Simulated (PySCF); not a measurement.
## Electronic structure of CH₁₃ClN₂Si₄ (SMILES [SiH3]NC[SiH2]N([SiH3])[SiH2]Cl) in real space

| atom | x (Å) | y (Å) | z (Å) |
| --- | --- | --- | --- |
| Si | 3.0789 | -0.7543 | -0.0019 |
| N | 1.4499 | -0.2826 | 0.2427 |
| C | 1.0512 | 0.8471 | 1.0602 |
| Si | -0.4574 | 1.7216 | 0.2800 |
| N | -1.5766 | 0.5172 | -0.3300 |
| Si | -1.4349 | -0.0665 | -1.9757 |
| Si | -2.5450 | -0.3682 | 0.7990 |
| Cl | -1.4986 | -1.8999 | 1.5774 |
| H | 3.7610 | 0.4243 | -0.5469 |
| H | 3.8097 | -1.1812 | 1.2045 |
| H | 2.9996 | -1.8594 | -0.9540 |
| H | 0.7394 | -0.9975 | 0.2395 |
| H | 1.8963 | 1.5335 | 1.1187 |
| H | 0.8395 | 0.5284 | 2.0906 |
| H | -1.1779 | 2.5103 | 1.2854 |
| H | -0.0686 | 2.5441 | -0.8619 |
| H | -0.9250 | 1.0392 | -2.7777 |
| H | -0.5569 | -1.2369 | -2.0488 |
| H | -2.7902 | -0.4349 | -2.3919 |
| H | -3.6893 | -0.9323 | 0.0977 |
| H | -2.9142 | 0.5196 | 1.8928 |

Geometry: GFN2-xTB.

Theory: PBE0/pcSseg-1, SCF density, gas phase, non-relativistic in PySCF 2.14.0.

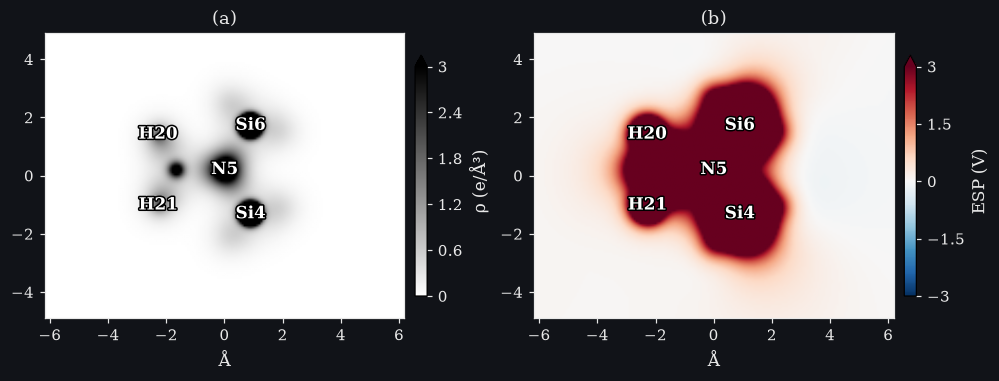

Figure 1. (a) total electron density; (b) molecular electrostatic potential on the plane of atoms Si4, N5 and Si6.

Question: What does the map show?

Answer: Atoms in the plane: Si, N and H. Si–N (1.75 Å): ρ is about 1 e/Å³ halfway. The potential has no marked negative region in this plane.

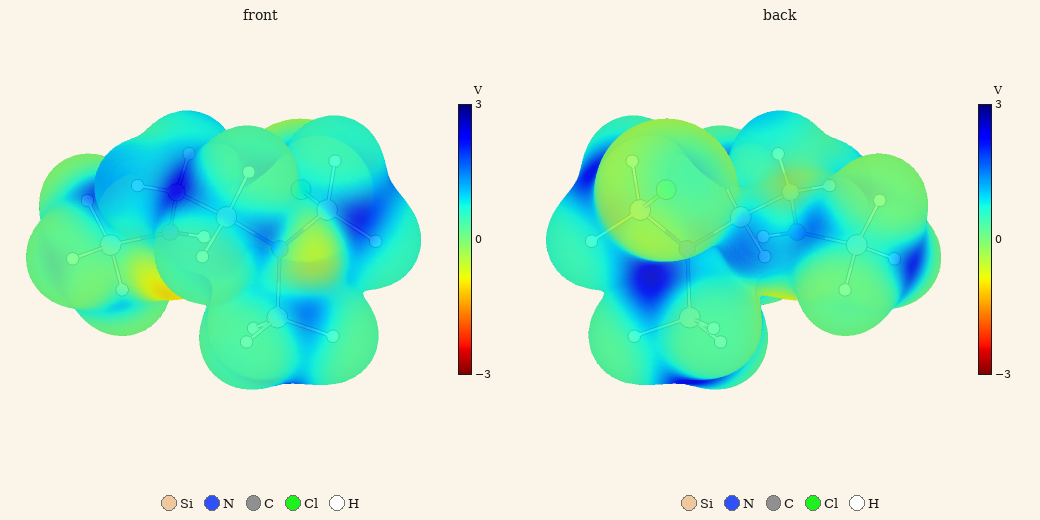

Figure 2. The electrostatic potential painted on the density surface at 0.004 e/bohr³, seen from the front and from behind; red is negative and blue positive.

Question: Which sites attract a positive test charge, and which a negative one?

Answer: A positive charge is drawn to the negative regions and a negative charge to the positive ones. The most negative region (about −0.9 V) lies over N2, the most positive (about +2.3 V) over Si4, Si6 and Si7.

The PBE0/pcSseg-1 NMR shielding run behind this (21 atoms in its input) needed 77 s (wall time) on one thread of Arm Neoverse V1, with a peak memory of 1.1 GiB. The host was shared, so the time is rough.
